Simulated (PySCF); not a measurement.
**C6H8OS2Si: density, localisation and related maps**

Input

```
{"job": {"kind": "nmr", "xc": "PBE0", "basis": "pcSseg-1"}, "charge": 0, "multiplicity": 1}
O      0.995911     1.859841    -0.222573
C      0.190734     0.969590    -0.129414
C     -1.281938     0.836984    -0.452346
C     -1.843970    -0.011069     0.695272
S     -3.620895    -0.356668     0.456799
C     -0.949318    -1.122452     0.175515
C     -0.817538    -0.463822    -1.156881
C      0.380818    -0.481390    -0.153029
S      1.937498    -1.294780    -0.213423
Si     3.274174     0.425317    -0.387048
H     -1.838208     1.656321    -0.887734
H     -1.686610     0.354053     1.711987
H     -3.687642    -1.316354     1.376541
H     -1.007612    -2.173911     0.399151
H     -0.828488    -0.790812    -2.175113
H      4.512700    -0.341657    -0.497848
H      3.005078     1.099002    -1.643909
H      3.256548     1.158124     0.863693
```

Run with:

```sh
OMP_NUM_THREADS=1 python probes_run.py task.json out
```

Geometry: GFN2-xTB.

Level of theory: PBE0/pcSseg-1, SCF density, gas phase, non-relativistic in PySCF.

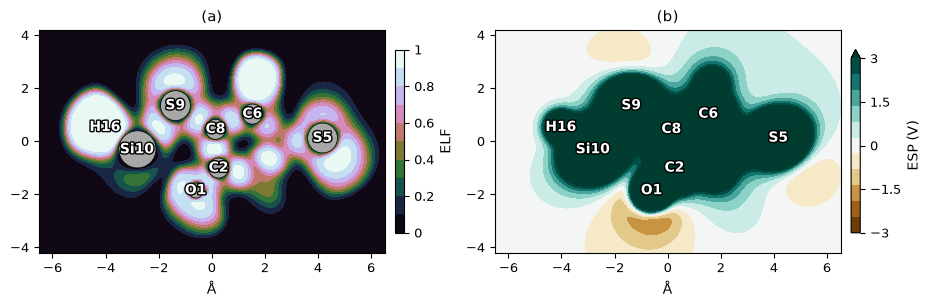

Figure 1. (a) electron localisation function; (b) molecular electrostatic potential on the plane of atoms S9, Si10 and H16. Grey discs cover the atomic cores in the ELF map.

### What do the fields say about this system?

- The section cuts through O, C, S, Si and H sites.
- C–O (1.20 Å): the ELF peaks at about 0.85 between the atoms; a short, multiple covalent bond.
- C–C (1.46 Å): the ELF peaks at about 0.95 between the atoms (a shared electron pair).
- C–S (1.76 Å): the ELF peaks at about 0.90 between the atoms, as expected for localised, covalent bonding.
- Si–S (2.19 Å): the ELF peaks at about 0.95 between the atoms; localised, covalent bonding.
- C–C (1.51 Å): the ELF peaks at about 0.90 between the atoms: a covalent bond.
- The ELF also peaks beside O1, S5 and S9, away from the bonds: lone-pair regions.
- In this plane, outside the dense part of the molecule, the potential is most negative (−1.8 V) near O1.

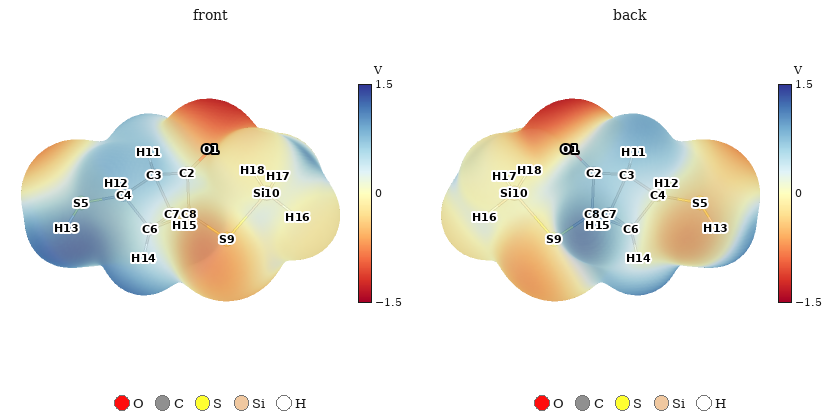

Figure 2. The electrostatic potential painted on the density surface at 0.001 e/bohr³, seen from the front and from behind; red is negative and blue positive.

### Which sites attract a positive test charge, and which a negative one?

A positive charge is drawn to the negative regions and a negative charge to the positive ones. The most negative region (about −1.3 V, or −30 kcal/mol for a unit charge) lies over O1, the most positive (about +1.3 V, or +30 kcal/mol for a unit charge) over H13. O1 is a likely acceptor of a hydrogen bond.

### What dipole moment does the calculation give?

Its dipole moment is 1.91 D.

Time and hardware: the PBE0/pcSseg-1 NMR shielding run behind this (18 atoms in its input) took 59 s of wall time on one thread of Arm Neoverse V2, with a peak memory of 1 GiB. The host was shared with other jobs, which can slow a run.
